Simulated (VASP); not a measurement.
Run report: Ti24CO49, geometry relaxation (part 1 of 5)

- system: Ti24CO49 (slab, 74 atoms in the cell)
- method: Kohn-Sham DFT of a periodic cell, r2SCAN with rVV10, VASP PAW PBE potentials, recommended (VASP 6.6.1)

The run did not end well.

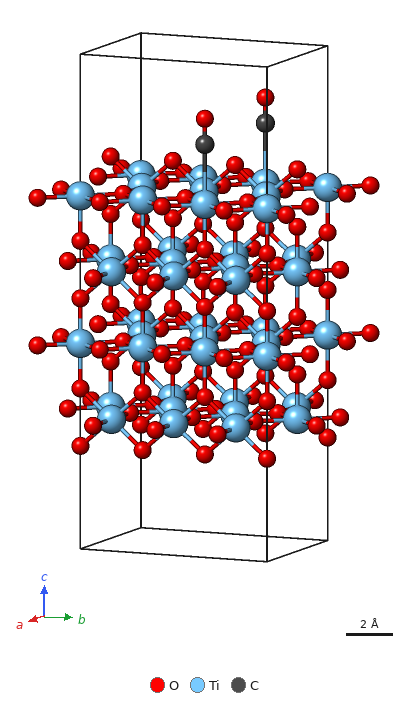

Fig. 1: The starting structure (ball-and-stick view of the cell of the calculation, with the vacuum cut short, seen slightly off an axis; bonded neighbours outside the cell are drawn too).

### INCAR
```
SYSTEM = Ti24CO49
PREC = Accurate ; ENCUT = 400
EDIFF = 1E-6 ; ISMEAR = 0
SIGMA = 0.05 ; LREAL = Auto
LASPH = .True. ; NELM = 60
ALGO = Normal ; ISIF = 2
LWAVE = .False. ; LCHARG = .False.
METAGGA = R2SCAN ; LMIXTAU = .True.
LUSE_VDW = .True. ; IVDW_NL = 2
BPARAM = 11.95 ; CPARAM = 0.0093
IBRION = 2 ; NSW = 120
EDIFFG = -0.03 ; ISYM = 0
```

### KPOINTS
```
regular mesh
0
Gamma
  3 2 1
  0 0 0
```

### POSCAR
```
Ti24CO49
1.0
    6.4968971055      0.0000000000      0.0000000000
    0.0000000000      8.8770000000      0.0000000000
    0.0000000000      0.0000000000     27.7752373912
O Ti C
49 24 1
Selective dynamics
Direct
    0.0000000000      0.0000000000      0.0900082316  F F F
    0.5000000000      0.0000000000      0.2069630755  T T T
    0.0000000000      0.0000000000      0.1810926640  T T T
    0.6947000000      0.1666666667      0.1355504478  F F F
    0.3053000000      0.1666666667      0.1355504478  F F F
    0.0000000000      0.0000000000      0.3239179194  T T T
    0.5000000000      0.0000000000      0.2980475079  T T T
    0.1947000000      0.1666666667      0.2525052917  T T T
    0.8053000000      0.1666666667      0.2525052917  T T T
    0.5000000000      0.0000000000      0.4408727632  T T T
    1.0000000000      0.0000000000      0.4150023518  T T T
    0.6947000000      0.1666666667      0.3694601356  T T T
    0.3053000000      0.1666666667      0.3694601356  T T T
    0.5000000000      0.0000000000      0.5319571957  T T T
    0.1947000000      0.1666666667      0.4864149794  T T T
    0.8053000000      0.1666666667      0.4864149794  T T T
    0.0000000000      0.3333333333      0.0900082316  F F F
    0.5000000000      0.3333333333      0.2069630755  T T T
    0.0000000000      0.3333333333      0.1810926640  T T T
    0.6947000000      0.5000000000      0.1355504478  F F F
    0.3053000000      0.5000000000      0.1355504478  F F F
    0.0000000000      0.3333333333      0.3239179194  T T T
    0.5000000000      0.3333333333      0.2980475079  T T T
    0.1947000000      0.5000000000      0.2525052917  T T T
    0.8053000000      0.5000000000      0.2525052917  T T T
    0.5000000000      0.3333333333      0.4408727632  T T T
    1.0000000000      0.3333333333      0.4150023518  T T T
    0.6947000000      0.5000000000      0.3694601356  T T T
    0.3053000000      0.5000000000      0.3694601356  T T T
    0.5000000000      0.3333333333      0.5319571957  T T T
    0.1947000000      0.5000000000      0.4864149794  T T T
    0.8053000000      0.5000000000      0.4864149794  T T T
    0.0000000000      0.6666666667      0.0900082316  F F F
    0.5000000000      0.6666666667      0.2069630755  T T T
    0.0000000000      0.6666666667      0.1810926640  T T T
    0.6947000000      0.8333333333      0.1355504478  F F F
    0.3053000000      0.8333333333      0.1355504478  F F F
    0.0000000000      0.6666666667      0.3239179194  T T T
    0.5000000000      0.6666666667      0.2980475079  T T T
    0.1947000000      0.8333333333      0.2525052917  T T T
    0.8053000000      0.8333333333      0.2525052917  T T T
    0.5000000000      0.6666666667      0.4408727632  T T T
    1.0000000000      0.6666666667      0.4150023518  T T T
    0.6947000000      0.8333333333      0.3694601356  T T T
    0.3053000000      0.8333333333      0.3694601356  T T T
    0.5000000000      0.6666666667      0.5319571957  T T T
    0.1947000000      0.8333333333      0.4864149794  T T T
    0.8053000000      0.8333333333      0.4864149794  T T T
    0.0000000000      0.6666666667      0.6221662305  T T T
    0.5000000000      0.0000000000      0.1355504478  F F F
    1.0000000000      0.1666666667      0.1355504478  F F F
    0.0000000000      0.0000000000      0.2525052917  T T T
    0.5000000000      0.1666666667      0.2525052917  T T T
    0.5000000000      0.0000000000      0.3694601356  T T T
    1.0000000000      0.1666666667      0.3694601356  T T T
    0.0000000000      0.0000000000      0.4864149794  T T T
    0.5000000000      0.1666666667      0.4864149794  T T T
    0.5000000000      0.3333333333      0.1355504478  F F F
    1.0000000000      0.5000000000      0.1355504478  F F F
    0.0000000000      0.3333333333      0.2525052917  T T T
    0.5000000000      0.5000000000      0.2525052917  T T T
    0.5000000000      0.3333333333      0.3694601356  T T T
    1.0000000000      0.5000000000      0.3694601356  T T T
    0.0000000000      0.3333333333      0.4864149794  T T T
    0.5000000000      0.5000000000      0.4864149794  T T T
    0.5000000000      0.6666666667      0.1355504478  F F F
    1.0000000000      0.8333333333      0.1355504478  F F F
    0.0000000000      0.6666666667      0.2525052917  T T T
    0.5000000000      0.8333333333      0.2525052917  T T T
    0.5000000000      0.6666666667      0.3694601356  T T T
    1.0000000000      0.8333333333      0.3694601356  T T T
    0.0000000000      0.6666666667      0.4864149794  T T T
    0.5000000000      0.8333333333      0.4864149794  T T T
    0.0000000000      0.6666666667      0.5815788826  T T T
```

Run on 8 threads of Intel Xeon (Granite Rapids), 192 GiB of memory available, shared host.

Launch command:
```bash
cat potpaw_PBE.64/O/POTCAR potpaw_PBE.64/Ti_sv/POTCAR potpaw_PBE.64/C/POTCAR > POTCAR
mpirun -np 8 vasp_std > vasp.out
```

### OSZICAR
```
N       E                     dE             d eps       ncg     rms          rms(c)
DAV:   1     0.810195514688E+04    0.81020E+04   -0.26429E+05  2920   0.146E+03
DAV:   2     0.348540572764E+03   -0.77534E+04   -0.74526E+04  3360   0.506E+02
DAV:   3    -0.105589266099E+04   -0.14044E+04   -0.13935E+04  3296   0.224E+02
DAV:   4    -0.120823108950E+04   -0.15234E+03   -0.15211E+03  4496   0.690E+01
DAV:   5    -0.122236402163E+04   -0.14133E+02   -0.14129E+02  4568   0.171E+01    0.109E+02
DAV:   6    -0.932322313916E+03    0.29004E+03   -0.10440E+03  3984   0.100E+02    0.413E+01
DAV:   7    -0.929583297936E+03    0.27390E+01   -0.12085E+02  3968   0.218E+01    0.254E+01
DAV:   8    -0.935508455508E+03   -0.59252E+01   -0.27559E+01  3952   0.138E+01    0.934E+00
DAV:   9    -0.903619156449E+03    0.31889E+02   -0.89582E+00  3888   0.743E+00    0.509E+00
DAV:  10    -0.908280746453E+03   -0.46616E+01   -0.17331E+00  4136   0.327E+00    0.288E+00
DAV:  11    -0.892879633055E+03    0.15401E+02   -0.94337E-01  3640   0.262E+00    0.105E+00
DAV:  12    -0.887803753050E+03    0.50759E+01   -0.29945E-01  4240   0.134E+00    0.832E-01
DAV:  13    -0.883783354305E+03    0.40204E+01   -0.77566E-02  3528   0.777E-01    0.759E-01
DAV:  14    -0.875850290561E+03    0.79331E+01   -0.19596E-01  3680   0.111E+00    0.708E-01
DAV:  15    -0.874970763111E+03    0.87953E+00   -0.33870E-02  4320   0.295E-01    0.755E-01
DAV:  16    -0.876605226316E+03   -0.16345E+01   -0.92153E-03  3080   0.298E-01    0.986E-01
DAV:  17    -0.840879599271E+03    0.35726E+02   -0.55457E+00  3168   0.612E+00    0.126E+00
DAV:  18    -0.843101868573E+03   -0.22223E+01   -0.36688E-01  3944   0.139E+00    0.719E-01
DAV:  19    -0.842780786959E+03    0.32108E+00   -0.12123E-02  3872   0.223E-01    0.716E-01
DAV:  20    -0.848019426881E+03   -0.52386E+01   -0.30553E-01  2912   0.153E+00    0.889E-01
DAV:  21    -0.847829902626E+03    0.18952E+00   -0.14101E-02  3872   0.284E-01    0.772E-01
DAV:  22    -0.849446223686E+03   -0.16163E+01   -0.28427E-02  3600   0.475E-01    0.840E-01
DAV:  23    -0.837657963755E+03    0.11788E+02   -0.17431E+00  2848   0.364E+00    0.112E+00
DAV:  24    -0.822796669227E+03    0.14861E+02   -0.48319E+00  2848   0.489E+00    0.196E+00
DAV:  25    -0.822886208423E+03   -0.89539E-01   -0.32833E-01  4056   0.127E+00    0.194E+00
DAV:  26    -0.822986785846E+03   -0.10058E+00   -0.10322E-02  3416   0.220E-01    0.191E+00
DAV:  27    -0.822925149971E+03    0.61636E-01   -0.12940E-01  2912   0.827E-01    0.179E+00
DAV:  28    -0.822870863708E+03    0.54286E-01   -0.28866E-03  3136   0.134E-01    0.178E+00
DAV:  29    -0.823100310788E+03   -0.22945E+00   -0.12712E-01  2880   0.877E-01    0.171E+00
DAV:  30    -0.823297838348E+03   -0.19753E+00   -0.28727E-02  3000   0.412E-01    0.169E+00
DAV:  31    -0.823117975229E+03    0.17986E+00   -0.86202E-02  3240   0.707E-01    0.197E+00
DAV:  32    -0.823083413711E+03    0.34562E-01   -0.76039E-03  4072   0.155E-01    0.205E+00
DAV:  33    -0.823392407166E+03   -0.30899E+00   -0.54316E-02  2880   0.576E-01    0.192E+00
DAV:  34    -0.823593969621E+03   -0.20156E+00   -0.14928E-02  3104   0.283E-01    0.183E+00
DAV:  35    -0.823397326157E+03    0.19664E+00   -0.55154E-03  2936   0.192E-01    0.188E+00
DAV:  36    -0.823217109975E+03    0.18022E+00   -0.59534E-03  2912   0.206E-01    0.182E+00
DAV:  37    -0.823129790966E+03    0.87319E-01   -0.35254E-02  2936   0.463E-01    0.216E+00
DAV:  38    -0.822911268496E+03    0.21852E+00   -0.52245E-02  2976   0.524E-01    0.243E+00
DAV:  39    -0.822901075361E+03    0.10193E-01   -0.31028E-03  4288   0.919E-02    0.250E+00
DAV:  40    -0.822919732986E+03   -0.18658E-01   -0.12366E-04  3232   0.261E-02    0.250E+00
DAV:  41    -0.823141866074E+03   -0.22213E+00   -0.43178E-02  2880   0.505E-01    0.245E+00
DAV:  42    -0.823209214359E+03   -0.67348E-01   -0.87157E-03  4112   0.170E-01    0.227E+00
DAV:  43    -0.823235801915E+03   -0.26588E-01   -0.66073E-04  4056   0.502E-02    0.222E+00
DAV:  44    -0.823188088012E+03    0.47714E-01   -0.43517E-04  2992   0.535E-02    0.220E+00
DAV:  45    -0.823321828929E+03   -0.13374E+00   -0.12477E-02  3776   0.223E-01    0.188E+00
DAV:  46    -0.822804610855E+03    0.51722E+00   -0.73442E-02  2880   0.691E-01    0.155E+00
DAV:  47    -0.822512281404E+03    0.29233E+00   -0.20528E-01  2864   0.106E+00    0.130E+00
DAV:  48    -0.822484466474E+03    0.27815E-01   -0.83756E-03  3856   0.196E-01    0.127E+00
DAV:  49    -0.823010706142E+03   -0.52624E+00   -0.18825E-01  2904   0.982E-01    0.122E+00
DAV:  50    -0.822962699696E+03    0.48006E-01   -0.55942E-03  3088   0.179E-01    0.119E+00
DAV:  51    -0.822674449153E+03    0.28825E+00   -0.45734E-02  2880   0.489E-01    0.126E+00
DAV:  52    -0.822672681395E+03    0.17678E-02   -0.10815E-03  4032   0.641E-02    0.128E+00
DAV:  53    -0.822764252711E+03   -0.91571E-01   -0.91101E-03  3960   0.221E-01    0.124E+00
DAV:  54    -0.822705156385E+03    0.59096E-01   -0.17327E-01  2912   0.937E-01    0.123E+00
DAV:  55    -0.822934468520E+03   -0.22931E+00   -0.30242E-02  3224   0.375E-01    0.115E+00
DAV:  56    -0.825925995387E+03   -0.29915E+01   -0.64883E-01  2848   0.159E+00    0.811E-01
DAV:  57    -0.825943340437E+03   -0.17345E-01   -0.11301E-02  4112   0.191E-01    0.884E-01
DAV:  58    -0.825503266036E+03    0.44007E+00   -0.23800E-02  2880   0.302E-01    0.100E+00
DAV:  59    -0.826315906062E+03   -0.81264E+00   -0.55990E-02  2880   0.469E-01    0.124E+00
DAV:  60    -0.826823622375E+03   -0.50772E+00   -0.36283E-02  3032   0.416E-01
   1 F= -.82682362E+03 E0= -.82682362E+03  d E =-.826824E+03
       N       E                     dE             d eps       ncg     rms          rms(c)
DAV:   1    -0.807253823411E+03    0.19062E+02   -0.17492E+03  3192   0.123E+02    0.125E+01
DAV:   2    -0.829556473785E+03   -0.22303E+02   -0.23301E+02  3232   0.307E+01    0.989E+00
DAV:   3    -0.829691538405E+03   -0.13506E+00   -0.13888E+01  4040   0.762E+00    0.604E+00
DAV:   4    -0.829738140504E+03   -0.46602E-01   -0.22982E+00  3952   0.353E+00    0.332E+00
DAV:   5    -0.829656254797E+03    0.81886E-01   -0.87000E-01  3824   0.246E+00    0.122E+00
DAV:   6    -0.829646486877E+03    0.97679E-02   -0.21679E-01  3960   0.113E+00    0.529E-01
DAV:   7    -0.829601492660E+03    0.44994E-01   -0.41563E-02  3512   0.521E-01    0.329E-01
DAV:   8    -0.829598250554E+03    0.32421E-02   -0.13138E-02  3912   0.284E-01    0.200E-01
DAV:   9    -0.829574558160E+03    0.23692E-01   -0.93213E-03  3200   0.256E-01    0.971E-02
DAV:  10    -0.829560964015E+03    0.13594E-01   -0.55317E-03  3384   0.169E-01    0.705E-02
DAV:  11    -0.829551705474E+03    0.92585E-02   -0.18733E-03  3272   0.110E-01    0.481E-02
DAV:  12    -0.829536684245E+03    0.15021E-01   -0.35769E-03  3120   0.143E-01    0.245E-02
DAV:  13    -0.829521635890E+03    0.15048E-01   -0.48992E-03  3048   0.162E-01    0.247E-02
DAV:  14    -0.829510537049E+03    0.11099E-01   -0.50548E-03  3056   0.162E-01    0.217E-02
DAV:  15    -0.829506620334E+03    0.39167E-02   -0.37857E-03  3016   0.140E-01    0.132E-02
DAV:  16    -0.829501534642E+03    0.50857E-02   -0.54398E-03  2984   0.164E-01    0.142E-02
DAV:  17    -0.829501144317E+03    0.39032E-03   -0.24243E-03  3072   0.107E-01    0.116E-02
DAV:  18    -0.829500301620E+03    0.84270E-03   -0.13100E-03  3072   0.793E-02    0.941E-03
DAV:  19    -0.829501258267E+03   -0.95665E-03   -0.37256E-03  2928   0.134E-01    0.696E-03
DAV:  20    -0.829502138149E+03   -0.87988E-03   -0.23995E-03  2960   0.106E-01    0.618E-03
DAV:  21    -0.829502455088E+03   -0.31694E-03   -0.17075E-03  2944   0.900E-02    0.615E-03
DAV:  22    -0.829502507827E+03   -0.52738E-04   -0.71996E-05  3312   0.147E-02    0.752E-03
DAV:  23    -0.829503418982E+03   -0.91116E-03   -0.85388E-05  2632   0.221E-02    0.128E-02
DAV:  24    -0.829503089173E+03    0.32981E-03   -0.44550E-04  2872   0.483E-02    0.179E-02
DAV:  25    -0.829503035209E+03    0.53964E-04   -0.14954E-04  2704   0.272E-02    0.203E-02
DAV:  26    -0.829502967546E+03    0.67662E-04   -0.20823E-05  2680   0.994E-03    0.209E-02
DAV:  27    -0.829503234194E+03   -0.26665E-03   -0.30128E-05  2544   0.127E-02    0.222E-02
DAV:  28    -0.829502504207E+03    0.72999E-03   -0.27631E-03  2944   0.113E-01    0.119E-02
DAV:  29    -0.829503982485E+03   -0.14783E-02   -0.17321E-03  2912   0.882E-02    0.860E-03
DAV:  30    -0.829504399912E+03   -0.41743E-03   -0.64569E-05  3048   0.139E-02    0.889E-03
DAV:  31    -0.829505109856E+03   -0.70994E-03   -0.60682E-04  2848   0.555E-02    0.568E-03
DAV:  32    -0.829505083748E+03    0.26109E-04   -0.17688E-04  2704   0.301E-02    0.818E-03
DAV:  33    -0.829504134319E+03    0.94943E-03   -0.24558E-04  2752   0.365E-02    0.103E-02
DAV:  34    -0.829505805249E+03   -0.16709E-02   -0.87168E-04  2840   0.652E-02    0.871E-03
```

### Parts of OUTCAR
```
SYSTEM = Ti24CO49
   PREC = Accurate
   ENCUT = 400
   EDIFF = 1E-6
   ISMEAR = 0
   LREAL = Auto
   LASPH = .True.
   NELM = 60
   ISIF = 2
   METAGGA = R2SCAN
   IVDW_NL = 2
   BPARAM = 11.95
   IBRION = 2
   NSW = 120
   EDIFFG = -0.03
   ISYM = 0

 ion  position               nearest neighbor table
   1  0.000  0.000  0.090-  51 1.95  67 1.95
   2  0.500  0.000  0.207-  53 1.95  69 1.95  50 1.98
   3  0.000  0.000  0.181-  51 1.95  67 1.95  52 1.98
   4  0.695  0.167  0.136-  58 1.95  50 1.95  51 1.98
   5  0.305  0.167  0.136-  58 1.95  50 1.95  51 1.98
   6  0.000  0.000  0.324-  55 1.95  71 1.95  52 1.98
   7  0.500  0.000  0.298-  53 1.95  69 1.95  54 1.98
   8  0.195  0.167  0.253-  60 1.95  52 1.95  53 1.98
   9  0.805  0.167  0.253-  60 1.95  52 1.95  53 1.98
  10  0.500  0.000  0.441-  57 1.95  73 1.95  54 1.98
  11  0.000  0.000  0.415-  55 1.95  71 1.95  56 1.98
  12  0.695  0.167  0.369-  62 1.95  54 1.95  55 1.98
  13  0.305  0.167  0.369-  62 1.95  54 1.95  55 1.98
  14  0.500  0.000  0.532-  57 1.95  73 1.95
  15  0.195  0.167  0.486-  64 1.95  56 1.95  57 1.98
  16  0.805  0.167  0.486-  64 1.95  56 1.95  57 1.98
  17  0.000  0.333  0.090-  51 1.95  59 1.95
  18  0.500  0.333  0.207-  53 1.95  61 1.95  58 1.98
  19  0.000  0.333  0.181-  51 1.95  59 1.95  60 1.98
  20  0.695  0.500  0.136-  58 1.95  66 1.95  59 1.98
  21  0.305  0.500  0.136-  58 1.95  66 1.95  59 1.98
  22  0.000  0.333  0.324-  55 1.95  63 1.95  60 1.98
  23  0.500  0.333  0.298-  53 1.95  61 1.95  62 1.98
  24  0.195  0.500  0.253-  60 1.95  68 1.95  61 1.98
  25  0.805  0.500  0.253-  60 1.95  68 1.95  61 1.98
  26  0.500  0.333  0.441-  57 1.95  65 1.95  62 1.98
  27  0.000  0.333  0.415-  55 1.95  63 1.95  64 1.98
  28  0.695  0.500  0.369-  62 1.95  70 1.95  63 1.98
  29  0.305  0.500  0.369-  62 1.95  70 1.95  63 1.98
  30  0.500  0.333  0.532-  57 1.95  65 1.95
  31  0.195  0.500  0.486-  64 1.95  72 1.95  65 1.98
  32  0.805  0.500  0.486-  64 1.95  72 1.95  65 1.98
  33  0.000  0.667  0.090-  67 1.95  59 1.95
  34  0.500  0.667  0.207-  69 1.95  61 1.95  66 1.98
  35  0.000  0.667  0.181-  67 1.95  59 1.95  68 1.98
  36  0.695  0.833  0.136-  66 1.95  50 1.95  67 1.98
  37  0.305  0.833  0.136-  66 1.95  50 1.95  67 1.98
  38  0.000  0.667  0.324-  71 1.95  63 1.95  68 1.98
  39  0.500  0.667  0.298-  69 1.95  61 1.95  70 1.98
  40  0.195  0.833  0.253-  68 1.95  52 1.95  69 1.98
  41  0.805  0.833  0.253-  68 1.95  52 1.95  69 1.98
  42  0.500  0.667  0.441-  73 1.95  65 1.95  70 1.98
  43  0.000  0.667  0.415-  71 1.95  63 1.95  72 1.98
  44  0.695  0.833  0.369-  70 1.95  54 1.95  71 1.98
  45  0.305  0.833  0.369-  70 1.95  54 1.95  71 1.98
  46  0.500  0.667  0.532-  73 1.95  65 1.95
  47  0.195  0.833  0.486-  72 1.95  56 1.95  73 1.98
  48  0.805  0.833  0.486-  72 1.95  56 1.95  73 1.98
  49  0.000  0.667  0.622-  74 1.13
  50  0.500  0.000  0.136-   4 1.95   5 1.95  36 1.95  37 1.95   2 1.98
  51  0.000  0.167  0.136-  17 1.95  19 1.95   1 1.95   3 1.95   4 1.98   5 1.98
  52  0.000  0.000  0.253-   8 1.95   9 1.95  40 1.95  41 1.95   3 1.98   6 1.98
  53  0.500  0.167  0.253-  18 1.95  23 1.95   2 1.95   7 1.95   8 1.98   9 1.98
  54  0.500  0.000  0.369-  12 1.95  13 1.95  44 1.95  45 1.95  10 1.98   7 1.98
  55  0.000  0.167  0.369-  22 1.95  27 1.95   6 1.95  11 1.95  12 1.98  13 1.98
  56  0.000  0.000  0.486-  15 1.95  16 1.95  47 1.95  48 1.95  11 1.98
  57  0.500  0.167  0.486-  26 1.95  10 1.95  30 1.95  14 1.95  15 1.98  16 1.98
  58  0.500  0.333  0.136-   4 1.95   5 1.95  20 1.95  21 1.95  18 1.98
  59  0.000  0.500  0.136-  17 1.95  19 1.95  33 1.95  35 1.95  20 1.98  21 1.98
  60  0.000  0.333  0.253-   8 1.95   9 1.95  24 1.95  25 1.95  19 1.98  22 1.98
  61  0.500  0.500  0.253-  18 1.95  34 1.95  23 1.95  39 1.95  24 1.98  25 1.98
  62  0.500  0.333  0.369-  12 1.95  13 1.95  28 1.95  29 1.95  26 1.98  23 1.98
  63  0.000  0.500  0.369-  22 1.95  27 1.95  38 1.95  43 1.95  28 1.98  29 1.98
  64  0.000  0.333  0.486-  15 1.95  16 1.95  31 1.95  32 1.95  27 1.98
  65  0.500  0.500  0.486-  26 1.95  42 1.95  30 1.95  46 1.95  31 1.98  32 1.98
  66  0.500  0.667  0.136-  36 1.95  37 1.95  20 1.95  21 1.95  34 1.98
  67  0.000  0.833  0.136-  33 1.95  35 1.95   1 1.95   3 1.95  36 1.98  37 1.98
  68  0.000  0.667  0.253-  40 1.95  41 1.95  24 1.95  25 1.95  35 1.98  38 1.98
  69  0.500  0.833  0.253-  34 1.95  39 1.95   2 1.95   7 1.95  40 1.98  41 1.98
  70  0.500  0.667  0.369-  44 1.95  45 1.95  28 1.95  29 1.95  42 1.98  39 1.98
  71  0.000  0.833  0.369-  38 1.95  43 1.95   6 1.95  11 1.95  44 1.98  45 1.98
  72  0.000  0.667  0.486-  47 1.95  48 1.95  31 1.95  32 1.95  43 1.98
  73  0.500  0.833  0.486-  42 1.95  10 1.95  46 1.95  14 1.95  47 1.98  48 1.98
  74  0.000  0.667  0.582-  49 1.13

IMPORTANT INFORMATION: All symmetrisations will be switched off!
NOSYMM: (Re-)initialisation of all symmetry stuff for point group C_1.

----------------------------------------------------------------------------------------

                                     Primitive cell

  volume of cell :    1601.8800

  direct lattice vectors                    reciprocal lattice vectors
     6.496897106  0.000000000  0.000000000     0.153919630  0.000000000  0.000000000
     0.000000000  8.877000000  0.000000000     0.000000000  0.112650670  0.000000000
     0.000000000  0.000000000 27.775237391     0.000000000  0.000000000  0.036003293

  length of vectors
     6.496897106  8.877000000 27.775237391     0.153919630  0.112650670  0.036003293
```

The VASP run behind this (74 atoms in its input) was stopped at its time limit after 71 min of wall time on 8 MPI ranks of Intel Xeon 6975P-C (Granite Rapids). The machine was shared with other jobs, which can slow a run.
